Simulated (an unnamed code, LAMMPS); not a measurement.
# A ladder of settings on liquid Li2CO3 at 1100 K (114 atoms), part 2 of 3

Aim: see how far forces, energy, pressure and gap of liquid Li2CO3 at 1100 K (114 atoms) move when the settings change, and what each change costs. A setting counts as converged where the r.m.s. difference of forces stays under 1 % of the r.m.s. force.

unnamed code; Kohn-Sham DFT, PBE, PAW (set soft_2), plane waves.

The cell: 19 C, 57 O and 38 Li. The starting topology of bonds comes from the classical model. Sampling is at Γ alone, for a cell whose shortest periodic width is 11 Å.

So far. Step 4 (Support functions low): Forces differ from the reference by 6.3 meV/Å r.m.s., 0.24 % of their size, well within a tolerance of 1 %; the energy by -4.9 meV/atom and the pressure by -0.033 GPa. It took 4.8 min and 13 cycles; the reference's time can't be set against it, since the two runs asked for unlike analyses.

## Step 5: Cutoff 250 eV

A lower cutoff means fewer plane waves; the question is what that does to the forces. It goes from 420 to 250 eV.

This step: Kohn-Sham DFT, PBE, PAW (set soft_2), plane waves (unnamed code).

The input, input.yaml:

```yaml
crystal:
  lattice:
    - [10.9164, 0.0, 0.0]
    - [0.0, 10.9164, 0.0]
    - [0.0, 0.0, 10.9164]
  atoms:
    [... the 114 atom lines of step 3 ...]
kpoints:
  mp_grid: { grid: [1, 1, 1] }
hamiltonian:
  xc: pbe
scf:
  occupations: { method: fermi_dirac, width: 0.025 }
output:
  forces: true
  stress: true
  populations: intrinsic
  dos:
    method: { smearing: { sigma: 0.08 } }
    de: 0.1
    projected: { site_lists: { C: [C], Li: [Li], O: [O] } }
  eigenvalues: true
basis:
  ecutwfc: "250 eV"
```

The run is started by

```bash
$ dft run input.yaml --threads 4 --pin off --max-ram 8192MiB --backend cpu --events-out ev --progress --plain --runs-dir out
```

Numbers of over 12 decimals in the logs are rounded to 6 here.

Output:

```text
Warning: basis.ecutwfc = 250 eV is below the records' recommended 420 eV, and the density's cutoff is lower with it unless basis.ecutrho_ratio is high enough to keep the records' density cutoff: compare with a run at a higher cutoff
[...]
Crystal: 114 atoms, lattice volume = 1300.883 Å³
Basis set: ecut = 250 eV, 11753 PW (Γ), exchange–correlation on 120×120×120 points (8 copies of the dense FFT grid, shifted against one another)
Bands: 380, of which v1, the nominal top of the filled ones, is band 266 counted from 1 (265 counted from 0)
Symmetry: 1 space group operations
[...]
k-points: 1
[...]
SCF iter   1: F=—  HF=-44812.833173 eV  |F-HF|=—  |Δ(HF+E_count)|=         —  Δρ=4.90e-2  dr2=9.21e0  ethr=1.77e-3  ⟨swp⟩=5.0  Hψ=1416  notcnv=0  defer=106
[...]
SCF iter  12: F=-44810.646933 eV  HF=-44810.646933 eV  |F-HF|=5.97e-9  |Δ(HF+E_count)|=   5.48e-9  Δρ=1.40e-6  dr2=2.06e-8  ethr=1.88e-11  ⟨swp⟩=4.0  Hψ=1018  notcnv=0
SCF 1 converged in 12 iterations: F = -44810.646933 eV  dr2 = 2.06e-8
[...]
SCF converged after 12 iterations
Free energy (F): -44810.646933 eV
[...]
Internal energy: -44810.646933 eV  (E = F + TS)
E sigma→0 (E₀):  -44810.646933 eV
Fermi energy:    3.603231 eV
[...]
--- Forces (eV/Å), atoms counted from 1 ---
  atom   1  C      0.73102121    -5.30115350    -4.32394432
  atom   2  O      2.71068436    -1.39201793    -1.34842964
  atom   3  O     -2.15889998    13.53226566    -0.14952818
  atom   4  O     -1.47653231    -6.57355193     5.82600453
  atom   5  C      2.99926424    -0.47994617    -2.08870920
  atom   6  O      1.61876103     1.29876945    -2.46677943
  atom   7  O     -3.95510925     0.00885480     3.56641185
  atom   8  O      0.32051607    -1.34468762     1.15446367
  atom   9  C     -0.11607089     2.44222148    -1.47396261
  atom  10  O      3.81445553    -1.18507512     1.67002016
  atom  11  O     -0.76215004    -3.52682416     0.52175912
  atom  12  O     -2.59856863     2.07707323    -0.23655185
  atom  13  C     -0.66776540    -6.09622775     4.63096711
  atom  14  O      0.36836514     0.54955914    -0.21466436
[...]
atom 113  Li    -0.14071711     1.16649535    -0.27513260
  atom 114  Li     0.96272739    -0.10361862    -0.38026552
  max |Σ_I F_I| component: 5.60e-4 eV/Å
--- Stress (GPa, compression-positive) ---
        6.433696      -2.115815      -0.725068
       -2.115817       6.670128      -2.022496
       -0.725067      -2.022499       9.837846
  P = ⅓ Tr σ = 7.6472 GPa (76.472 kbar)
--- Band table (eV) ---
[...]
--- intrinsic populations: 114 sites ---
  site symbol       q [e]
     0      C      3.3252
     1      O      6.7788
     2      O      6.6476
[...]
113     Li      2.2253
  spilling = -0.000000 (of n_electrons = 532.000000)
```

The job ended after 24 s (4 threads of Arm Neoverse N1, shared host; peak memory 0.96 GiB).

The program notes that the cutoff lies under the one recommended for these potentials.

Forces differ from the reference by 270 meV/Å r.m.s., 10 % of their size, far over a tolerance of 1 %; the energy by +1040 meV/atom, the pressure by -0.20 GPa and the gap by +0.017 eV. The setting is coarser than the default on purpose.

## Step 6: Functional r2SCAN (500 eV)

The meta-GGA r2SCAN uses the kinetic energy density as well as the density and its gradient. Besides, the cutoff goes from 420 to 500 eV.

This step: Kohn-Sham DFT, r2SCAN, PAW (set soft_2), plane waves (unnamed code).

input.yaml, the sections that differ from step 5:

```yaml
hamiltonian:
  xc: r2scan
output:
  forces: true
  stress: true
  populations: true
  dos:
    method: { smearing: { sigma: 0.1 } }
    de: 0.1
    projected: { site_lists: { C: [C], Li: [Li], O: [O] } }
  eigenvalues: true
# crystal, kpoints, scf: as in step 5
# basis: removed
```

Output:

```text
[...]
Crystal: 114 atoms, lattice volume = 1300.883 Å³
Basis set: ecut = 500 eV, 33059 PW (Γ), exchange–correlation on 320×320×320 points (64 copies of the dense FFT grid, shifted against one another)
Bands: 380, of which v1, the nominal top of the filled ones, is band 266 counted from 1 (265 counted from 0)
Symmetry: 1 space group operations
[...]
k-points: 1
[...]
SCF iter   1: F=—  HF=-45027.068610 eV  |F-HF|=—  |Δ(HF+E_count)|=         —  Δρ=9.78e-3  dr2=1.28e0  dr2_τ=1.18e1  ethr=1.77e-3  ⟨swp⟩=6.0  Hψ=1617  notcnv=0  defer=56
[...]
SCF iter  10: F=—  HF=-45028.983797 eV  |F-HF|=—  |Δ(HF+E_count)|=   2.98e-7  Δρ=3.47e-6  dr2=1.43e-7  dr2_τ=1.99e-8  ethr=1.88e-11  ⟨swp⟩=15.0  Hψ=2313  notcnv=0
SCF iter  11: F=-45028.983797 eV  HF=-45028.983797 eV  |F-HF|=1.20e-8  |Δ(HF+E_count)|=   3.03e-8  Δρ=7.59e-7  dr2=8.63e-9  dr2_τ=7.97e-10  ethr=1.88e-11  ⟨swp⟩=4.0  Hψ=1049  notcnv=0
SCF 1 converged in 11 iterations: F = -45028.983797 eV  dr2 = 8.63e-9
[...]
SCF converged after 11 iterations
Free energy (F): -45028.983797 eV
[...]
Internal energy: -45028.983797 eV  (E = F + TS)
E sigma→0 (E₀):  -45028.983797 eV
Fermi energy:    3.375503 eV
[...]
Σ components = -45028.983797   (vs F -45028.983797, Δ=0.00e0)
--- Forces (eV/Å), atoms counted from 1 ---
  atom   1  C      0.84411365    -6.22294894    -4.92282982
  atom   2  O      2.51706841    -1.19260607    -0.82240727
  atom   3  O     -2.30847613    14.16006690    -0.05213390
  atom   4  O     -1.31174261    -6.43010242     5.74195943
[...]
atom 114  Li     1.02197834    -0.08523338    -0.42791870
  max |Σ_I F_I| component: 3.10e-4 eV/Å
--- Stress (GPa, compression-positive) ---
        3.304283      -2.604598      -0.896284
       -2.604601       3.859596      -2.029225
       -0.896284      -2.029223       7.522238
  P = ⅓ Tr σ = 4.8954 GPa (48.954 kbar)
--- Band table (eV) ---
[...]
--- Löwdin populations: 114 sites ---
  site symbol       q [e]
     0      C      3.2669
     1      O      6.7023
     2      O      6.5666
[...]
113     Li      2.2210
  spilling = 0.010064 (of n_electrons = 532.000000)
```

Elapsed: 96 s, on 4 threads; peak memory 3.3 GiB.

Forces differ from the reference by 230 meV/Å r.m.s., 8.9 % of their size; the pressure by -3.0 GPa and the gap by +0.41 eV. It took 96 s and 11 cycles; the reference's time can't be set against it, since the two runs asked for unlike analyses.

## Step 7: Functional LDA

LDA has no gradient correction and tends to overbind.

This step: Kohn-Sham DFT, LDA, PAW (set soft_2), plane waves (unnamed code).

input.yaml, the sections that differ from step 6:

```yaml
hamiltonian:
  xc: lda
output:
  forces: true
  stress: true
  populations: intrinsic
  dos:
    method: { smearing: { sigma: 0.08 } }
    de: 0.1
    projected: { site_lists: { C: [C], Li: [Li], O: [O] } }
  eigenvalues: true
# crystal, kpoints, scf: as in step 6
```

Output:

```text
[...]
Crystal: 114 atoms, lattice volume = 1300.883 Å³
Basis set: ecut = 420 eV, 25413 PW (Γ)
Bands: 380, of which v1, the nominal top of the filled ones, is band 266 counted from 1 (265 counted from 0)
Symmetry: 1 space group operations
[...]
k-points: 1
[...]
SCF iter   1: F=—  HF=-43969.204909 eV  |F-HF|=—  |Δ(HF+E_count)|=         —  Δρ=1.13e-2  dr2=1.52e0  ethr=1.77e-3  ⟨swp⟩=6.0  Hψ=1621  notcnv=0  defer=42
[...]
SCF iter  10: F=—  HF=-43968.550017 eV  |F-HF|=—  |Δ(HF+E_count)|=   6.38e-8  Δρ=4.07e-6  dr2=2.35e-7  ethr=2.92e-10  ⟨swp⟩=2.0  Hψ=488  notcnv=0  defer=110
SCF iter  11: F=-43968.550017 eV  HF=-43968.550017 eV  |F-HF|=1.19e-8  |Δ(HF+E_count)|=   9.81e-8  Δρ=1.70e-6  dr2=4.62e-8  ethr=1.88e-11  ⟨swp⟩=14.0  Hψ=2214  notcnv=0
SCF 1 converged in 11 iterations: F = -43968.550017 eV  dr2 = 4.62e-8
[...]
SCF converged after 11 iterations
Free energy (F): -43968.550017 eV
[...]
Internal energy: -43968.550017 eV  (E = F + TS)
E sigma→0 (E₀):  -43968.550017 eV
Fermi energy:    3.186979 eV
[...]
Σ components = -43968.550017   (vs F -43968.550017, Δ=0.00e0)
--- Forces (eV/Å), atoms counted from 1 ---
  atom   1  C      0.97408781    -6.17824384    -4.79408117
  atom   2  O      2.32396414    -1.10132382    -0.71515750
  atom   3  O     -2.24086132    13.59927641    -0.06209655
  atom   4  O     -1.27462016    -6.17039642     5.52377823
[...]
atom 114  Li     0.98601521    -0.14364977    -0.34711324
  max |Σ_I F_I| component: 2.28e-4 eV/Å
--- Stress (GPa, compression-positive) ---
        0.544521      -2.601248      -0.835114
       -2.601248       1.131901      -1.963100
       -0.835114      -1.963100       4.680863
  P = ⅓ Tr σ = 2.1191 GPa (21.191 kbar)
--- Band table (eV) ---
[...]
--- intrinsic populations: 114 sites ---
  site symbol       q [e]
     0      C      3.3731
     1      O      6.7519
     2      O      6.6184
[...]
113     Li      2.2449
  spilling = 0.000000 (of n_electrons = 532.000000)
```

Wall time 38 s (4 threads); peak memory 1.6 GiB; 2.4 min of CPU time.

Forces differ from the reference by 312 meV/Å r.m.s., 12 % of their size; the pressure by -5.7 GPa and the gap by -0.046 eV.

## Step 8: Cutoff 300 eV

The basis is cut, and this run measures the price in accuracy. It goes from 420 to 300 eV.

This step: Kohn-Sham DFT, PBE, PAW (set soft_2), plane waves (unnamed code).

input.yaml, the sections that differ from step 7:

```yaml
hamiltonian:
  xc: pbe
output:
  forces: true
  stress: true
  populations: true
  dos:
    method: { smearing: { sigma: 0.1 } }
    de: 0.1
    projected: { site_lists: { C: [C], Li: [Li], O: [O] } }
  eigenvalues: true
basis:
  ecutwfc: "300 eV"
# crystal, kpoints, scf: as in step 7
```

Output:

```text
[...]
Crystal: 114 atoms, lattice volume = 1300.883 Å³
Basis set: ecut = 300 eV, 15419 PW (Γ), exchange–correlation on 128×128×128 points (8 copies of the dense FFT grid, shifted against one another)
Bands: 380, of which v1, the nominal top of the filled ones, is band 266 counted from 1 (265 counted from 0)
Symmetry: 1 space group operations
[...]
k-points: 1
[...]
SCF iter   1: F=—  HF=-44899.950128 eV  |F-HF|=—  |Δ(HF+E_count)|=         —  Δρ=1.71e-2  dr2=1.06e0  ethr=1.77e-3  ⟨swp⟩=6.0  Hψ=1617  notcnv=0  defer=48
[...]
SCF iter  11: F=-44899.987446 eV  HF=-44899.987446 eV  |F-HF|=2.54e-8  |Δ(HF+E_count)|=   1.17e-7  Δρ=1.30e-6  dr2=2.62e-8  ethr=1.88e-11  ⟨swp⟩=15.0  Hψ=2073  notcnv=0
SCF 1 converged in 11 iterations: F = -44899.987446 eV  dr2 = 2.62e-8
[...]
SCF converged after 11 iterations
Free energy (F): -44899.987446 eV
[...]
Internal energy: -44899.987446 eV  (E = F + TS)
E sigma→0 (E₀):  -44899.987446 eV
Fermi energy:    3.588981 eV
[...]
--- Forces (eV/Å), atoms counted from 1 ---
  atom   1  C      1.20524251    -5.98770074    -4.61154100
  atom   2  O      2.80270958    -1.37766422    -1.43491679
  atom   3  O     -2.56967458    14.36513751    -0.08573801
  atom   4  O     -1.68660505    -6.61296798     6.07401621
  atom   5  C      3.33458228    -0.45164853    -2.33105709
  atom   6  O      1.67481213     1.31412429    -2.62536261
  atom   7  O     -4.38491020    -0.05479271     3.77248476
  atom   8  O      0.37381779    -1.49164296     1.27918232
  atom   9  C     -0.01179334     2.80490373    -1.48070326
  atom  10  O      3.91506884    -1.23954615     1.74494425
  atom  11  O     -1.00768789    -4.02711700     0.44145341
  atom  12  O     -2.63282991     2.28865218    -0.18724711
  atom  13  C     -0.78024082    -6.92356100     5.17385924
  atom  14  O      0.29607256     0.54556182    -0.35086276
[...]
atom 113  Li    -0.13879498     1.21247191    -0.28501613
  atom 114  Li     0.97040157    -0.09063999    -0.41184213
  max |Σ_I F_I| component: 4.59e-4 eV/Å
--- Stress (GPa, compression-positive) ---
        7.180517      -2.251546      -0.920411
       -2.251548       7.251403      -2.114211
       -0.920409      -2.114215      11.049596
  P = ⅓ Tr σ = 8.4938 GPa (84.938 kbar)
--- Band table (eV) ---
[...]
--- Löwdin populations: 114 sites ---
  site symbol       q [e]
     0      C      3.2977
     1      O      6.6891
     2      O      6.5497
[...]
113     Li      2.2277
  spilling = 0.009901 (of n_electrons = 532.000000)
```

Run time: 26 s. Hardware: 4 threads; peak memory 1.2 GiB.

Forces differ from the reference by 110 meV/Å r.m.s., 4.2 % of their size, over a tolerance of 1 %; the energy by +256 meV/atom and the pressure by +0.65 GPa. The setting is coarser than the default on purpose.

## Step 9: Support functions medium

The cell is solved in localised support functions. Besides, the program derives a nominal cutoff of 464 eV for this run, against the reference's 420.

This step: Kohn-Sham DFT, PBE, PAW (set soft_2), localised support functions (medium) (unnamed code).

input.yaml: that of step 8 with these lines changed.

```diff
@@ -13,2 +13,4 @@
   occupations: { method: fermi_dirac, width: 0.025 }
+  eigensolver: { kind: { support_functions: { accuracy: medium } } }
+  max_iter: 150
 output:
@@ -22,3 +24 @@
   eigenvalues: true
-basis:
-  ecutwfc: "300 eV"
```

Output:

```text
[...]
Warning: basis.ecutwfc = 464 eV, auto-derived: no grid that the accuracy of the support functions lays serves the files at the lower one that their records recommend; a deck with other species or settings can derive another value
[...]
Crystal: 114 atoms, lattice volume = 1300.883 Å³
Basis set: ecut = 464 eV, 29423 PW (Γ), exchange–correlation on 160×160×160 points (8 copies of the dense FFT grid, shifted against one another)
Bands: 320, of which v1, the nominal top of the filled ones, is band 266 counted from 1 (265 counted from 0)
Symmetry: 1 space group operations
k-points: 1
[...]
SCF iter   1: F=—  HF=-44924.065146 eV  |F-HF|=—  |Δ(HF+E_count)|=         —  Δρ=9.67e-2  dr2=1.06e2  ethr=1.00e-1
[...]
SCF iter  14: F=—  HF=-44929.703382 eV  |F-HF|=—  |Δ(HF+E_count)|=   9.29e-4  Δρ=1.36e-5  dr2=3.65e-6  ethr=2.19e-9  κ⁻¹=7.0e-5(r=7)
SCF iter  15: F=-44929.704113 eV  HF=-44929.704113 eV  |F-HF|=1.05e-7  |Δ(HF+E_count)|=   7.31e-4  Δρ=5.76e-6  dr2=9.07e-7  ethr=6.87e-10
SCF 1 converged in 15 iterations: F = -44929.716964 eV  dr2 = 9.07e-7
[...]
SCF converged after 15 iterations
[...]
Free energy (F): -44929.716964 eV
[...]
Internal energy: -44929.716964 eV  (E = F + TS)
E sigma→0 (E₀):  -44929.716964 eV
Fermi energy:    3.587168 eV
[...]
Σ components = -44929.716964   (vs F -44929.716964, Δ=0.00e0)
--- Forces (eV/Å), atoms counted from 1 ---
  atom   1  C      1.28179336    -6.27188769    -4.71318350
  atom   2  O      2.69680855    -1.32744374    -1.24968438
  atom   3  O     -2.62738818    14.57974585    -0.09346885
  atom   4  O     -1.60615641    -6.59529790     5.97131650
[...]
atom 114  Li     0.97251180    -0.07741993    -0.41494218
  max |Σ_I F_I| component: 4.35e-3 eV/Å
--- Stress (GPa, compression-positive) ---
        6.367710      -2.390074      -0.935064
       -2.390071       6.643184      -2.125649
       -0.935066      -2.125664      10.431244
  P = ⅓ Tr σ = 7.8140 GPa (78.140 kbar)
--- Band table (eV) ---
[...]
--- Löwdin populations: 114 sites ---
  site symbol       q [e]
     0      C      3.3125
     1      O      6.6786
     2      O      6.5398
[...]
113     Li      2.2303
  spilling = 0.010346 (of n_electrons = 532.000000)
[...]
```

Wall time 5.3 min (4 threads); peak memory 3.1 GiB; 21 min of CPU time.

Keys that differ from the reference: support_functions.accuracy = "medium" and scf.max_iter = 150.

Forces differ from the reference by 6.3 meV/Å r.m.s., 0.24 % of their size, well within a tolerance of 1 %; the energy by -5.0 meV/atom and the pressure by -0.032 GPa. It took 5.3 min and 15 cycles; the reference's time can't be set against it, since the two runs asked for unlike analyses.

## Step 10: The ladder side by side

Each row is set against the plane-wave reference (Kohn-Sham DFT, PBE, PAW (set soft_2), plane waves; r.m.s. force component 2.59 eV/Å). Energies are set beside the reference only for runs with its functional, potentials and electron count. The program adds a Pulay correction for the finite basis to its stress, so pressure follows the cutoff otherwise than in a code without one. Times are for 4 threads of Arm Neoverse N1, shared host. The reference's time includes grids, which some other runs skip.

| run | Δ force, r.m.s. (meV/Å) | share of r.m.s. force (%) | Δ energy (meV/atom) | Δ pressure (GPa) | Δ gap (eV) | cycles | time | host memory (GiB) |
| --- | --- | --- | --- | --- | --- | --- | --- | --- |
| reference | - | - | - | - | - | 11 | 44 s | 1.6 |
| support functions low | 6.33 | 0.244 | -4.94 | -0.033 | 1.0e-4 | 13 | 4.8 min | 3.0 |
| cutoff 250 eV | 270 | 10.4 | 1040 | -0.198 | 0.0168 | 12 | 24 s | 0.96 |
| functional r2SCAN (500 eV) | 230 | 8.89 | - | -2.95 | 0.415 | 11 | 96 s | 3.3 |
| functional LDA | 312 | 12.1 | - | -5.73 | -0.0465 | 11 | 38 s | 1.6 |
| cutoff 300 eV | 110 | 4.25 | 256 | 0.648 | -0.0019 | 11 | 26 s | 1.2 |
| support functions medium | 6.28 | 0.242 | -4.95 | -0.0315 | 3.0e-4 | 15 | 5.3 min | 3.1 |

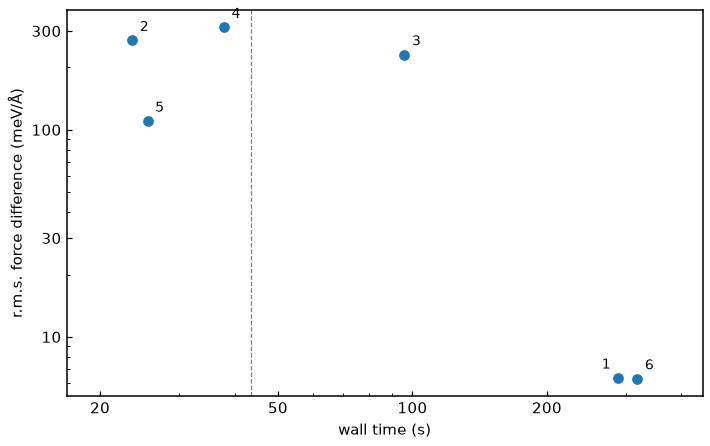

Force difference from the reference against wall time; the dashed line marks the reference's time. Points: 1 support functions low; 2 cutoff 250 eV; 3 functional r2SCAN (500 eV); 4 functional LDA; 5 cutoff 300 eV; 6 support functions medium.

[end of part 2 of 3]

[Logs are printed without paths, hosts, clocks, repeated set-up lines and the standing remarks that a program may print on its own settings, such as how far it seeks lower states.]

[Hosts, paths, dates, database ids (printed as entryN), source tags and the programs' standing remarks are cut or masked in the printed files.]
